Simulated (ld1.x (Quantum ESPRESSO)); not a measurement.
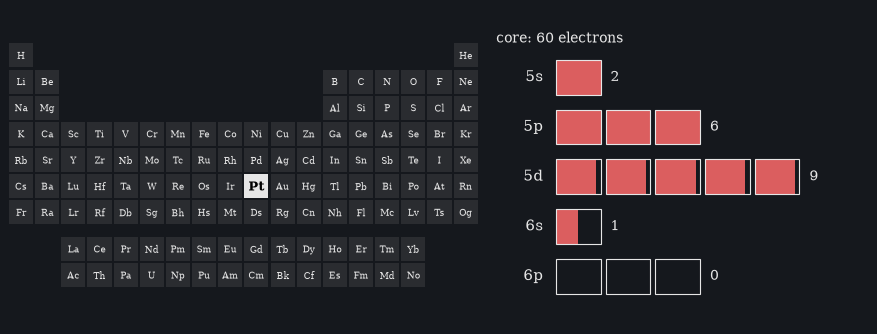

*Left, the place of platinum in the periodic table; right, the valence shells of the reference configuration: a box for each of the 2l + 1 orbitals, shaded by the share of the shell that is filled, with the electron count at the right.*

## Pseudopotential generation: Pt (part 1 of 2)

System: platinum (Pt, Z = 78), core [Kr] 4d10 4f14, reference valence 5s2 5p6 5d9 6s1 6p0, valence charge 18.
Method: TM potential, PBEsol, non-relativistic, made with ld1.x (Quantum ESPRESSO) 7.5.

**The input**
```
 &input
   title='Pt', zed=78., rel=0, dft='PBESOL', iswitch=3,
   config='[Xe] 4f14 5d9 6s1 6p0',
   nld=3, rlderiv=2.45, eminld=-8.0, emaxld=5.0, deld=0.04
 /
 &inputp
   pseudotype=2, tm=.true., lloc=2,
   nlcc=.true., rcore=0.50,
   file_pseudopw='Pt.UPF', file_wfcaegen='ae.wfc', file_wfcncgen='nc.wfc', file_beta='beta', file_chi='chi'
 /
3
5S  1  0   2.00   0.00  0.56  0.56  0.0
5P  2  1   6.00   0.00  1.60  1.60  0.0
5D  3  2   9.00   0.00  2.26  2.26  0.0
 &test
   configts(1)='5s2 5p6 5d9 6s1 6p0'
 /
```

**Input of the test run**
```
 &input
   title='Pt', zed=78., rel=0, dft='PBESOL', iswitch=2,
   config='[Xe] 4f14 5d9 6s1 6p0'
 /
 &test
   file_pseudo='Pt.UPF', nconf=8,
   configts(1)='5s2 5p6 5d9 6s1 6p0',
   configts(2)='5s2 5p6 5d9 6s0 6p0',
   configts(3)='5s2 5p6 5d8 6s0 6p0',
   configts(4)='5s2 5p6 5d7 6s0 6p0',
   configts(5)='5s2 5p6 5d10 6s0 6p0',
   configts(6)='5s2 5p6 5d8 6s1 6p1',
   configts(7)='5s1 5p6 5d9 6s1 6p0',
   configts(8)='5s2 5p6 5d9 6s0 6p1'
 /
```

Hardware: 1 CPU thread, shared host.

Run as:
```bash
ld1.x < Pt.in > Pt.out
```

**Output**
```
     Program LD1 v.7.5
     --------------------------- All-electron run ----------------------------

     Pt

     atomic number is 78.00
     dft =PBESOL   lsd =0 sic =0 latt =0  beta=0.20 tr2=1.0E-14
     Exchange-correlation= PBESOL
                           (   1   4  10   8   0   0   0)
     mesh =1277 r(mesh) =  98.81913 a.u. xmin = -7.00 dx = 0.01250
     1 Ry =  13.60569312 eV

     n l     nl                  e(Ry)          e(Ha)          e(eV)
     1 0     1S 1( 2.00)     -5228.2621     -2614.1310    -71134.1296
     2 0     2S 1( 2.00)      -869.9609      -434.9805    -11836.4211
     2 1     2P 1( 6.00)      -835.9798      -417.9899    -11374.0848
     3 0     3S 1( 2.00)      -202.5979      -101.2989     -2756.4846
     3 1     3P 1( 6.00)      -186.6157       -93.3079     -2539.0360
     4 0     4S 1( 2.00)       -42.2588       -21.1294      -574.9599
     4 1     4P 1( 6.00)       -35.4090       -17.7045      -481.7633
     3 2     3D 1(10.00)      -156.7754       -78.3877     -2133.0386
     5 0     5S 1( 2.00)        -5.8842        -2.9421       -80.0584
     5 1     5P 1( 6.00)        -3.7521        -1.8760       -51.0498
     4 2     4D 1(10.00)       -22.8300       -11.4150      -310.6175
     4 3     4F 1(14.00)        -6.0482        -3.0241       -82.2893
     5 2     5D 1( 9.00)        -0.5324        -0.2662        -7.2442
     6 0     6S 1( 1.00)        -0.3027        -0.1514        -4.1190
     6 1     6P 1( 0.00)        -0.0594        -0.0297        -0.8087

     final scf error:  9.4E-15 reached in  30 iterations

     Etot =  -34660.992784 Ry,  -17330.496392 Ha, -471586.831161 eV

     Ekin =   34651.599149 Ry,   17325.799574 Ha,  471459.024240 eV
     Encl =  -82569.007645 Ry,  -41284.503823 Ha,-1123408.579494 eV
     Eh   =   13917.176949 Ry,    6958.588474 Ha,  189352.838702 eV
     Exc  =    -660.761236 Ry,    -330.380618 Ha,   -8990.114610 eV

     normalization and overlap integrals

     s(1S/1S) =  1.000000  <r> =   0.0194  <r2> =    0.0005  r(max) =   0.0128
     s(2S/2S) =  1.000000  <r> =   0.0818  <r2> =    0.0078  r(max) =   0.0702
     s(2P/2P) =  1.000000  <r> =   0.0692  <r2> =    0.0058  r(max) =   0.0547
     s(3S/3S) =  1.000000  <r> =   0.2068  <r2> =    0.0487  r(max) =   0.1908
     s(3P/3P) =  1.000000  <r> =   0.1971  <r2> =    0.0449  r(max) =   0.1815
     s(4S/4S) =  1.000000  <r> =   0.4566  <r2> =    0.2349  r(max) =   0.4299
     s(4P/4P) =  1.000000  <r> =   0.4613  <r2> =    0.2414  r(max) =   0.4299
     s(3D/3D) =  1.000000  <r> =   0.1722  <r2> =    0.0346  r(max) =   0.1413
     s(5S/5S) =  1.000000  <r> =   1.0531  <r2> =    1.2452  r(max) =   0.9568
     s(5P/5P) =  1.000000  <r> =   1.1511  <r2> =    1.5011  r(max) =   1.0185
     s(4D/4D) =  1.000000  <r> =   0.4708  <r2> =    0.2558  r(max) =   0.4193
     s(4F/4F) =  1.000000  <r> =   0.5034  <r2> =    0.3070  r(max) =   0.3794
     s(5D/5D) =  1.000000  <r> =   1.6523  <r2> =    3.3014  r(max) =   1.2439
     s(6S/6S) =  1.000000  <r> =   3.3903  <r2> =   13.3023  r(max) =   2.7341
     s(6P/6P) =  1.000000  <r> =   5.3353  <r2> =   34.5413  r(max) =   3.8798

     ------------------------ End of All-electron run ------------------------

     --------------------- Generating NC pseudopotential ---------------------

      Generating local pot.: lloc=2, matching radius rcloc =   2.2600

      Computing core charge for nlcc:

       r > 0.51 : true rho core
       r < 0.51 : rho core = a sin(br)/r    a= 201.29  b=   4.79

      Integrated core pseudo-charge :  35.38

      Wfc   5S  rcut= 0.559  Using Troullier-Martins method

      Wfc   5P  rcut= 1.597  Using Troullier-Martins method

     ------------------- End of pseudopotential generation -------------------

     --------------------------- All-electron run ----------------------------

     Pt

     atomic number is 78.00
     dft =PBESOL   lsd =0 sic =0 latt =0  beta=0.20 tr2=1.0E-14
     Exchange-correlation= PBESOL
                           (   1   4  10   8   0   0   0)
     mesh =1277 r(mesh) =  98.81913 a.u. xmin = -7.00 dx = 0.01250
     1 Ry =  13.60569312 eV

     n l     nl                  e(Ry)          e(Ha)          e(eV)
     1 0     1S 1( 2.00)     -5228.2621     -2614.1310    -71134.1296
     2 0     2S 1( 2.00)      -869.9609      -434.9805    -11836.4211
     2 1     2P 1( 6.00)      -835.9798      -417.9899    -11374.0848
     3 0     3S 1( 2.00)      -202.5979      -101.2989     -2756.4846
     3 1     3P 1( 6.00)      -186.6157       -93.3079     -2539.0360
     4 0     4S 1( 2.00)       -42.2588       -21.1294      -574.9599
     4 1     4P 1( 6.00)       -35.4090       -17.7045      -481.7633
     3 2     3D 1(10.00)      -156.7754       -78.3877     -2133.0386
     5 0     5S 1( 2.00)        -5.8842        -2.9421       -80.0584
     5 1     5P 1( 6.00)        -3.7521        -1.8760       -51.0498
     4 2     4D 1(10.00)       -22.8300       -11.4150      -310.6175
     4 3     4F 1(14.00)        -6.0482        -3.0241       -82.2893
     5 2     5D 1( 9.00)        -0.5324        -0.2662        -7.2442
     6 0     6S 1( 1.00)        -0.3027        -0.1514        -4.1190
     6 1     6P 1( 0.00)        -0.0594        -0.0297        -0.8087

     final scf error:  9.4E-15 reached in  30 iterations

     Etot =  -34660.992784 Ry,  -17330.496392 Ha, -471586.831161 eV

     Ekin =   34651.599149 Ry,   17325.799574 Ha,  471459.024240 eV
     Encl =  -82569.007645 Ry,  -41284.503823 Ha,-1123408.579494 eV
     Eh   =   13917.176949 Ry,    6958.588474 Ha,  189352.838702 eV
     Exc  =    -660.761236 Ry,    -330.380618 Ha,   -8990.114610 eV

     normalization and overlap integrals

     s(1S/1S) =  1.000000  <r> =   0.0194  <r2> =    0.0005  r(max) =   0.0128
     s(2S/2S) =  1.000000  <r> =   0.0818  <r2> =    0.0078  r(max) =   0.0702
     s(2P/2P) =  1.000000  <r> =   0.0692  <r2> =    0.0058  r(max) =   0.0547
     s(3S/3S) =  1.000000  <r> =   0.2068  <r2> =    0.0487  r(max) =   0.1908
     s(3P/3P) =  1.000000  <r> =   0.1971  <r2> =    0.0449  r(max) =   0.1815
     s(4S/4S) =  1.000000  <r> =   0.4566  <r2> =    0.2349  r(max) =   0.4299
     s(4P/4P) =  1.000000  <r> =   0.4613  <r2> =    0.2414  r(max) =   0.4299
     s(3D/3D) =  1.000000  <r> =   0.1722  <r2> =    0.0346  r(max) =   0.1413
     s(5S/5S) =  1.000000  <r> =   1.0531  <r2> =    1.2452  r(max) =   0.9568
     s(5P/5P) =  1.000000  <r> =   1.1511  <r2> =    1.5011  r(max) =   1.0185
     s(4D/4D) =  1.000000  <r> =   0.4708  <r2> =    0.2558  r(max) =   0.4193
     s(4F/4F) =  1.000000  <r> =   0.5034  <r2> =    0.3070  r(max) =   0.3794
     s(5D/5D) =  1.000000  <r> =   1.6523  <r2> =    3.3014  r(max) =   1.2439
     s(6S/6S) =  1.000000  <r> =   3.3903  <r2> =   13.3023  r(max) =   2.7341
     s(6P/6P) =  1.000000  <r> =   5.3353  <r2> =   34.5413  r(max) =   3.8798

     ------------------------ End of All-electron run ------------------------

     Computing logarithmic derivative in   2.45852
     Computing logarithmic derivative in   2.45852
     Computing the partial wave expansion
     R is outside the sphere for l=    0 j= 0.00
     R is outside the sphere for l=    1 j= 0.00
       no projector for channel:   2

     ---------------------- Testing the pseudopotential ----------------------

     Pt

     atomic number is 78.00   valence charge is 18.00
     dft =PBESOL   lsd =0 sic =0 latt =0  beta=0.20 tr2=1.0E-14
     mesh =1277 r(mesh) =  98.81913 xmin = -7.00 dx = 0.01250

     n l     nl             e AE (Ry)        e PS (Ry)    De AE-PS (Ry)
     1 0     5S   1( 2.00)       -5.88419       -5.88401       -0.00018
     2 1     5P   1( 6.00)       -3.75209       -3.75209        0.00000
     3 2     5D   1( 9.00)       -0.53244       -0.53244        0.00000
     2 0     6S   1( 1.00)       -0.30274       -0.29965       -0.00309
     3 1     6P   1( 0.00)       -0.05944       -0.05932       -0.00012

     eps = 8.2E-15  iter = 27

     Etot =  -34660.992784 Ry,  -17330.496392 Ha, -471586.831161 eV
     Etotps =  -389.659378 Ry,    -194.829689 Ha,   -5301.585914 eV

     Ekin =     574.098508 Ry,     287.049254 Ha,    7811.008128 eV
     Encl =    -479.838314 Ry,    -239.919157 Ha,   -6528.532850 eV
     Ehrt =     200.214662 Ry,     100.107331 Ha,    2724.059247 eV
     Ecxc =    -187.174486 Ry,     -93.587243 Ha,   -2546.638617 eV
     (Ecc =    -156.087319 Ry,     -78.043659 Ha,   -2123.676162 eV)
     Epseu=    -496.959748 Ry,    -248.479874 Ha,   -6761.481822 eV

     ---------------------- End of pseudopotential test ----------------------
```

**Output of the test run (extracts)**
```
     ---------------------- Testing the pseudopotential ----------------------

     Pt

     atomic number is 78.00   valence charge is 18.00
     dft =PBESOL   lsd =0 sic =0 latt =0  beta=0.20 tr2=1.0E-14
     mesh =1277 r(mesh) =  98.81913 xmin = -7.00 dx = 0.01250

     n l     nl             e AE (Ry)        e PS (Ry)    De AE-PS (Ry)
     1 0     5S   1( 2.00)       -5.88419       -5.88401       -0.00018
     2 1     5P   1( 6.00)       -3.75209       -3.75209        0.00000
     3 2     5D   1( 9.00)       -0.53244       -0.53244        0.00000
     2 0     6S   1( 1.00)       -0.30274       -0.29965       -0.00309
     3 1     6P   1( 0.00)       -0.05944       -0.05932       -0.00012

     eps = 2.1E-15  iter = 25

     Etot =  -34660.992786 Ry,  -17330.496393 Ha, -471586.831179 eV
     Etotps =  -389.659378 Ry,    -194.829689 Ha,   -5301.585916 eV

     Ekin =     574.098506 Ry,     287.049253 Ha,    7811.008091 eV
     Encl =    -479.838314 Ry,    -239.919157 Ha,   -6528.532845 eV
     Ehrt =     200.214662 Ry,     100.107331 Ha,    2724.059244 eV
     Ecxc =    -187.174486 Ry,     -93.587243 Ha,   -2546.638616 eV
     (Ecc =    -156.087319 Ry,     -78.043659 Ha,   -2123.676162 eV)
     Epseu=    -496.959745 Ry,    -248.479873 Ha,   -6761.481791 eV

     ---------------------- End of pseudopotential test ----------------------

     ---------------------- Testing the pseudopotential ----------------------

     Pt

     atomic number is 78.00   valence charge is 18.00
     dft =PBESOL   lsd =0 sic =0 latt =0  beta=0.20 tr2=1.0E-14
     mesh =1277 r(mesh) =  98.81913 xmin = -7.00 dx = 0.01250

     n l     nl             e AE (Ry)        e PS (Ry)    De AE-PS (Ry)
     1 0     5S   1( 2.00)       -6.44354       -6.47105        0.02751  !
     2 1     5P   1( 6.00)       -4.31325       -4.32086        0.00762  !
     3 2     5D   1( 9.00)       -1.08759       -1.09524        0.00765  !
     2 0     6S   1( 0.00)       -0.76428       -0.77787        0.01359  !
     3 1     6P   1( 0.00)       -0.44250       -0.46104        0.01853  !

     eps = 3.8E-15  iter = 22

     Etot =  -34660.464382 Ry,  -17330.232191 Ha, -471579.641885 eV
     Etotps =  -389.126397 Ry,    -194.563199 Ha,   -5294.334349 eV
     dEtot_ae =       0.528403 Ry
     dEtot_ps =       0.532980 Ry,   Delta E=      -0.004577 Ry

     Ekin =     552.773359 Ry,     276.386680 Ha,    7520.864692 eV
     Encl =    -469.839373 Ry,    -234.919687 Ha,   -6392.490328 eV
     Ehrt =     190.217472 Ry,      95.108736 Ha,    2588.040552 eV
     Ecxc =    -186.670136 Ry,     -93.335068 Ha,   -2539.776585 eV
     (Ecc =    -156.087319 Ry,     -78.043659 Ha,   -2123.676162 eV)
     Epseu=    -475.607720 Ry,    -237.803860 Ha,   -6470.972680 eV

     ---------------------- End of pseudopotential test ----------------------

     ---------------------- Testing the pseudopotential ----------------------

     Pt

     atomic number is 78.00   valence charge is 18.00
     dft =PBESOL   lsd =0 sic =0 latt =0  beta=0.20 tr2=1.0E-14
     mesh =1277 r(mesh) =  98.81913 xmin = -7.00 dx = 0.01250

     n l     nl             e AE (Ry)        e PS (Ry)    De AE-PS (Ry)
     1 0     5S   1( 2.00)       -7.39046       -7.38924       -0.00121
     2 1     5P   1( 6.00)       -5.24952       -5.30033        0.05080  !
     3 2     5D   1( 8.00)       -1.95853       -2.00422        0.04569  !
     2 0     6S   1( 0.00)       -1.40136       -1.40136        0.00000
     3 1     6P   1( 0.00)       -0.99185       -0.99185        0.00000

     eps = 5.3E-15  iter = 31

     Etot =  -34658.950124 Ry,  -17329.475062 Ha, -471559.039355 eV
     Etotps =  -218.701512 Ry,    -109.350756 Ha,   -2975.585657 eV
     dEtot_ae =       2.042661 Ry
     dEtot_ps =     170.957866 Ry,   Delta E=    -168.915204 Ry

     Ekin =     -62.614193 Ry,     -31.307097 Ha,    -851.909495 eV
     Encl =       0.000000 Ry,       0.000000 Ha,       0.000000 eV
     Ehrt =       0.000000 Ry,       0.000000 Ha,       0.000000 eV
     Ecxc =    -156.087319 Ry,     -78.043659 Ha,   -2123.676162 eV
     (Ecc =    -156.087319 Ry,     -78.043659 Ha,   -2123.676162 eV)

     ---------------------- End of pseudopotential test ----------------------
```

(Continued in part 2.) Outcome of the run: generated; the Bessel test doesn't meet the 5s level.

The run behind this took 8 s of wall time on one thread (processor not recorded).
